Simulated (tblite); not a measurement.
## Ge₁₈H₃₂: frequency calculation

The run: frequency calculation of Ge₁₈H₃₂. Method and program: GFN2-xTB harmonic vibrations, gas phase (tblite 0.8.0).

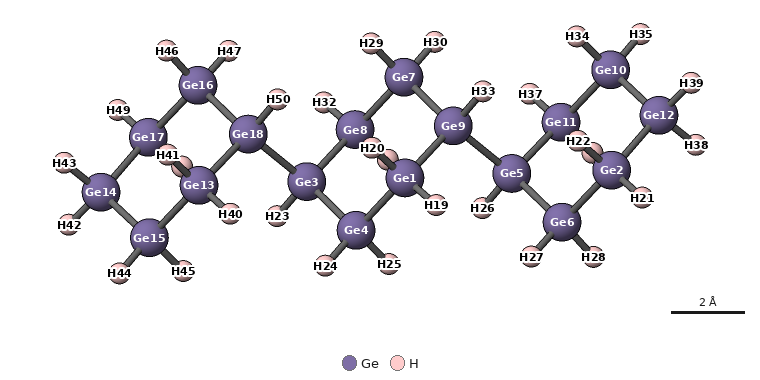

The input geometry (ball-and-stick view, seen at a tilt; atoms are numbered from 1 in the order of the input). Sticks mark near contacts.

### Input
```
{"job": {"kind": "ir", "xc": "GFN2-xTB", "basis": "xTB"}, "charge": 0, "multiplicity": 1}
Ge    -0.718087    -0.742721    -2.095409
Ge    -6.406020    -0.752002    -2.078538
Ge     2.061090    -0.670207     0.671933
Ge     0.718698    -2.095339    -0.741677
Ge    -3.582629    -0.666136     0.665714
Ge    -4.950354    -2.093153    -0.724325
Ge    -0.718204     2.095992     0.742936
Ge     0.718685     0.743415     2.096657
Ge    -2.061193     0.670414    -0.670455
Ge    -6.405512     2.077352     0.752224
Ge    -4.949333     0.723514     2.093244
Ge    -7.728173     0.738375    -0.738970
Ge     4.948594    -0.723120    -2.093371
Ge     7.728322    -0.737850     0.738092
Ge     6.405152    -2.076513    -0.752827
Ge     4.949995     2.094862     0.724000
Ge     6.406548     0.753602     2.076951
Ge     3.581740     0.666204    -0.664538
H     -1.576205    -1.545908    -3.053506
H      0.126690     0.098849    -3.035667
H     -7.244617    -1.560173    -3.046243
H     -5.535246     0.068190    -3.012315
H      2.938724    -1.564230     1.564395
H      1.578296    -3.053858    -1.543394
H     -0.124685    -3.037112     0.100053
H     -2.712495    -1.564413     1.563023
H     -4.094588    -3.026047    -1.562087
H     -5.754178    -3.061131     0.127251
H      0.125210     3.037955    -0.098340
H     -1.577582     3.053431     1.545734
H     -0.124676    -0.096902     3.039758
H      1.578043     1.546618     3.053832
H     -2.938619     1.564660    -1.564157
H     -5.534659     3.010975    -0.068168
H     -7.244404     3.046161     1.559375
H     -5.754132    -0.127550     3.060387
H     -4.094065     1.560915     3.026353
H     -8.687328    -0.092274     0.092113
H     -8.674187     1.574877    -1.573885
H      4.093094    -1.560454    -3.026593
H      5.752470     0.128446    -3.060898
H      8.673707    -1.574060     1.574481
H      8.688161     0.091710    -0.093470
H      7.243622    -3.045589    -1.560085
H      5.533267    -3.008909     0.067760
H      5.753509     3.062712    -0.127876
H      4.095103     3.028730     1.561831
H      5.536256    -0.065634     3.011871
H      7.246585     1.561033     3.043950
H      2.712097     1.565154    -1.562396
```

The first line tells a small driver script what to run in tblite; the rest is the geometry in Å.

Launched with:
```bash
OMP_NUM_THREADS=2 python <driver script> task.json out
```

### What the program printed
```
mode    cm-1     km/mol
  1      -7.7      0.00
  2      -5.5      0.00
  3      -0.8      0.01
  4       5.4      0.00
  5       8.5      0.00
  6      10.8      0.00
  7      11.3      0.03
  8      19.3      0.00
  9      25.4      0.01
 10      33.6      0.00
 11      34.2      3.15
 12      34.7      0.12
 13      42.7      2.74
 14      43.6      9.47
 15      45.4      0.00
 16      49.9      0.00
 17      51.6      4.44
 18      52.3      0.00
 19      52.3      0.15
 20      56.3      0.00
 21      61.3      0.00
 22      62.2      0.00
 23      62.6      0.21
 24      66.1      0.26
 25      78.6      0.00
 26      91.4     35.62
 27     104.7      0.00
 28     114.5      0.16
 29     163.7      0.00
 30     169.5      0.39
 31     189.0      0.00
 32     195.7      0.81
 33     206.4      0.00
 34     210.9     24.32
 35     216.4      0.12
 36     216.5      1.81
 37     218.8      0.01
 38     227.8      0.01
 39     238.4      1.97
 40     242.5      7.22
 41     243.4      0.01
 42     246.2      0.02
 43     248.6      0.12
 44     250.7     13.55
 45     254.4      2.76
 46     261.4      0.00
 47     263.8      4.92
 48     265.3      0.01
 49     266.7      0.01
 50     268.5      1.09
 51     268.6      0.02
 52     269.5     14.37
 53     269.7      4.71
 54     270.9      3.18
 55     276.7      0.00
 56     280.4      0.93
 57     284.9      0.75
 58     286.0      0.00
 59     286.0      0.02
 60     303.2      0.01
 61     319.6      0.04
 62     320.6     17.00
 63     322.3      0.01
 64     325.8     17.87
 65     354.9      0.01
 66     449.2   3768.75
 67     477.5      0.01
 68     498.7      0.66
 69     499.0     47.01
 70     502.5    519.52
 71     512.1      0.03
 72     519.2      1.25
 73     524.2      0.18
 74     524.5      1.61
 75     525.9      0.08
 76     529.1    219.97
 77     562.3      0.01
 78     566.8      0.25
 79     567.2     26.79
 80     567.4     43.68
 81     568.0      0.22
 82     573.5      0.01
 83     578.2     10.78
 84     580.8    369.09
 85     583.8      0.02
 86     585.9      4.98
 87     588.0   1577.55
 88     590.7      0.93
 89     602.5      0.13
 90     611.7   1413.77
 91     630.8      0.10
 92     634.9   1008.36
 93     638.7      7.24
 94     639.5      0.05
 95     651.8    100.88
 96     655.2      0.00
 97     691.1     12.01
 98     691.2      2.22
 99     825.5      0.08
100     828.9     18.06
101     829.5     53.70
102     830.5      0.40
103     833.9      0.81
104     837.5   1043.90
105     837.7    173.10
106     839.4      1.31
107     840.3    372.04
108     846.8      0.16
109     848.9      0.54
110     850.3   1501.72
111     863.1    388.82
112     865.4      0.06
113    1684.0     39.35
114    1685.3     14.00
115    1715.6   3136.26
116    1719.1    153.23
117    1787.6      0.48
118    1788.3      5.11
119    1789.8    104.21
120    1791.6      0.45
121    1793.3      1.81
122    1796.7   1429.09
123    1812.7    259.78
124    1813.7      0.90
125    1813.8      2.32
126    1815.6   1609.86
127    1825.5    116.25
128    1826.0      2.68
129    1840.2    139.89
130    1840.9    161.85
131    1864.5      0.15
132    1866.0      3.26
133    1879.4   3452.40
134    1882.3     55.55
135    1883.2   1855.63
136    1888.0     19.37
137    1890.4      3.40
138    1895.1    554.54
139    1895.5     22.61
140    1897.5   1463.85
141    1901.3     14.86
142    1903.3    627.24
143    1917.7   2188.97
144    1918.1    582.80
```

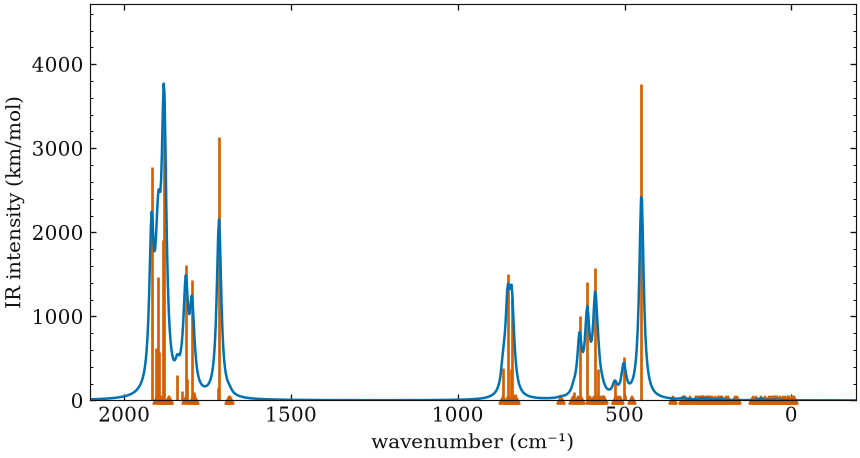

Harmonic infrared spectrum, unscaled: sticks (degenerate modes added up, dark ones marked on the axis) with a Lorentzian envelope of 16 cm⁻¹ full width, scaled to the tallest stick. 144 modes from 8i to 1918 cm⁻¹, none imaginary beyond the noise of the force constants (under 8i cm⁻¹). The strongest line is at 449 cm⁻¹ (3769 km/mol).

### Key numbers

```csv
quantity,value
outcome,converged
total energy,−1392.5834 eV
zero-point energy,143.0200 kcal/mol
hardware,"2 CPU threads, shared host"
wall time,22 s (CPU time 27 s)
peak memory,0.16 GiB
```

Hardware used: 2 threads of Arm Neoverse V2. The machine was shared with other jobs.
